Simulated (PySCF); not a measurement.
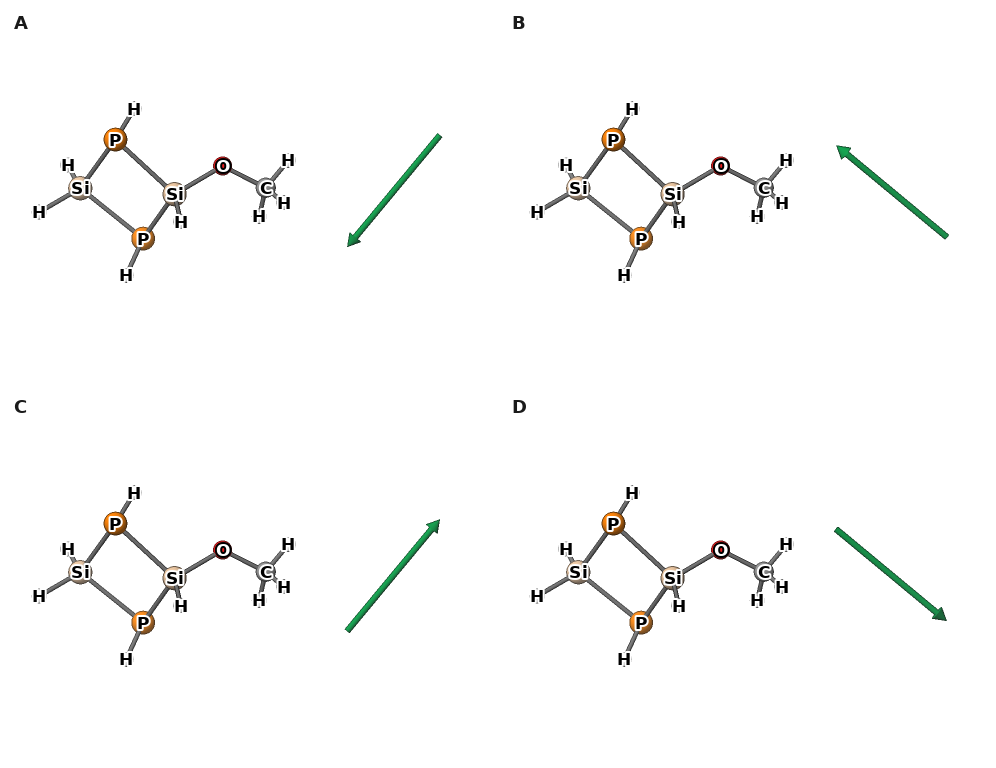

The same molecule four times, each with an arrow. The geometry was computed by an optimisation with GFN2-xTB. No frequency run is at hand to confirm it as a minimum. Method: PBE0/def2-SVPD, gas phase (PySCF 2.14.0).

**Which arrow points along the dipole moment, from the negative to the positive end?**

D. The dipole moment is 1.32 D.

The geometry is semi-empirical. Around P, Si such bond lengths and angles can be off by a tenth of an ångström or more and by several degrees, and values that hang on the shape move with them.

The TDDFT PBE0/def2-SVPD run behind this (14 atoms in its input) took 28 s of wall time on one thread (processor not recorded).
